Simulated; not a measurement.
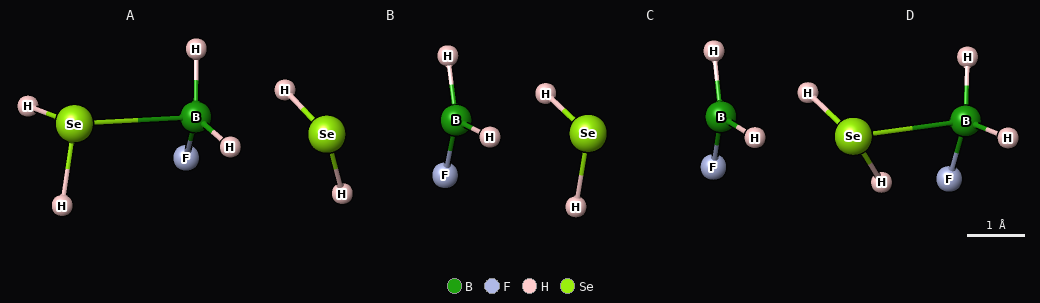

4 geometries from one relaxation of BH4SeF (started from a transition state, displaced along its imaginary mode), in shuffled order. The picture is a ball-and-stick view, seen face on.

Method: RKS PBE0-D4/def2-TZVP. Set-up: force threshold 0.005 eV/Å; at most 200 steps.

Question: Order the frames from highest to lowest energy.

Answer: D, B, C, A. They are steps 0, 5, 8, 19, at +89.0 kJ/mol, +15.4 kJ/mol, +3.12 kJ/mol relative to the last. The atom that moves furthest after the best rigid fit is an H atom (1.13 Å). By element the largest moves are H 1.13 Å, F 0.61 Å, B 0.24 Å, Se 0.23 Å. Some distances before and after: B–Se 2.231 → 2.396 Å, H–Se 1.404 → 1.469 Å, B–F 1.393 → 1.354 Å. Among the angles between lasting bonds that change: B–Se–H 55.0° → 97.0°, F–B–Se 91.1° → 103.9°, H–B–Se 107.8° → 95.4°. Groups turn about B–Se by about 35°. After 15 accepted moves (19 points after the start) the energy has fallen by 89.0 kJ/mol. Largest force component: 2.6 eV/Å at the start, 0.00047 eV/Å at the end. The line search rejected the trial steps at points 2, 11, 16, 18 of the run.

The PBE0-D4/def2-TZVP run behind this (7 atoms in its input) took 41 s (wall time) on 2 threads of Arm Neoverse V2. Command: `dft run in.yaml --threads 2 --pin off --events-out ev --progress --plain --max-ram 4352MiB`. The host was shared with other jobs. The program was a development build.
